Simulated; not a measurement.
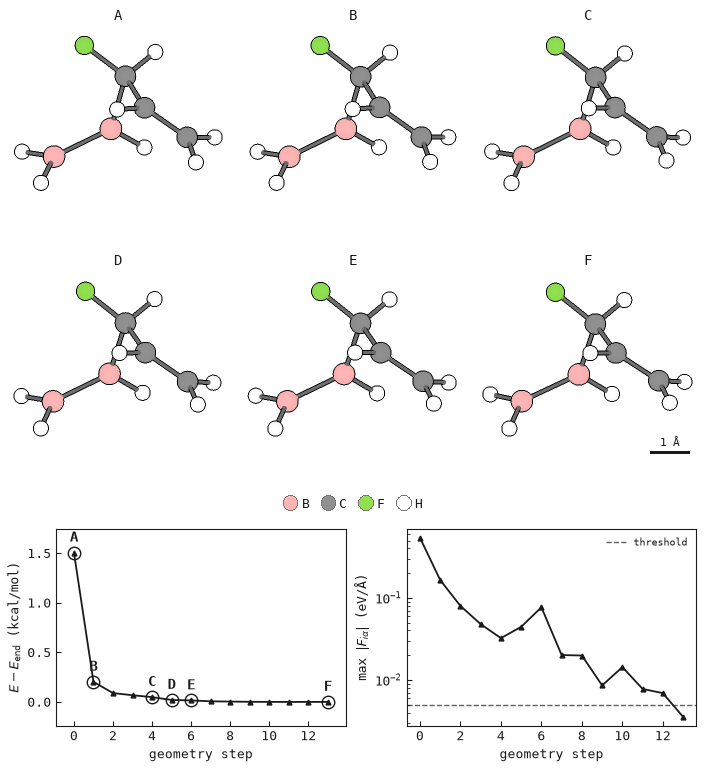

Frames of a relaxation of C3H7B2F, marked on the history of the run. A ball-and-stick model, seen at a tilt.

The start comes from PBE-D4/def2-SVP.

These are results of RKS PBE0-D4/def2-TZVP, not measurements.

Input file:
```yaml
crystal:
  periodic: [false, false, false]
  atoms:
    - {symbol: B, position_ang: [-0.648433, -2.030020, 0.167141]}
    - {symbol: B, position_ang: [0.187279, -0.695559, 0.686204]}
    - {symbol: C, position_ang: [1.209557, 0.091257, -0.229406]}
    - {symbol: F, position_ang: [1.728564, -0.616832, -1.311281]}
    - {symbol: C, position_ang: [0.046209, 0.944402, -0.661144]}
    - {symbol: C, position_ang: [-0.592070, 1.861105, 0.103606]}
    - {symbol: H, position_ang: [-1.665626, -2.004227, -0.504897]}
    - {symbol: H, position_ang: [-0.251346, -3.141926, 0.480901]}
    - {symbol: H, position_ang: [0.069054, -0.269364, 1.824303]}
    - {symbol: H, position_ang: [2.027561, 0.655280, 0.263040]}
    - {symbol: H, position_ang: [-0.365217, 0.662421, -1.646538]}
    - {symbol: H, position_ang: [-1.502493, 2.362548, -0.258279]}
    - {symbol: H, position_ang: [-0.222638, 2.146215, 1.101252]}
basis:
  gaussian: {orbitals: def2-TZVP}
hamiltonian: {xc: pbe0, dispersion: d4}
relax: {f_tol: 0.005, max_steps: 150}
```

Command:
```bash
dft run in.yaml --threads 4 --pin off --events-out ev --progress --plain --max-ram 10444MiB
```

Q: What happens along the run?

A: H12 moves most after the best rigid fit: 0.16 Å. Largest moves by element: H 0.16 Å, B 0.09 Å, C 0.07 Å, F 0.07 Å. Near-neighbour distances that change, for instance: C5–C6 1.354 → 1.331 Å, B1–H7 1.219 → 1.198 Å, C5–H11 1.104 → 1.087 Å, C3–H10 1.109 → 1.091 Å. Among the angles between lasting bonds that change: B2–C3–C5 87.0° → 92.9°. The energy falls by 1.51 kcal/mol in 13 geometry steps. Largest force component: 0.54 eV/Å at the start, 0.0035 eV/Å at the end. From step 0 to 1: H13 moves most (0.03 Å), energy −1.30 kcal/mol. From step 1 to 4: H12 moves most (0.05 Å), energy −0.15 kcal/mol. From step 4 to 5: H12 moves most (0.05 Å), energy −0.03 kcal/mol. From step 5 to 6: H12 moves most (0.04 Å), energy 0.00 kcal/mol. From step 6 to 13: H8 moves most (0.04 Å), energy −0.02 kcal/mol.

Cost: the PBE0-D4/def2-TZVP relaxation behind this (13 atoms in its input) took 23 s of wall time on 4 threads of AMD EPYC 9R45. The host was shared, and the program was a development build.
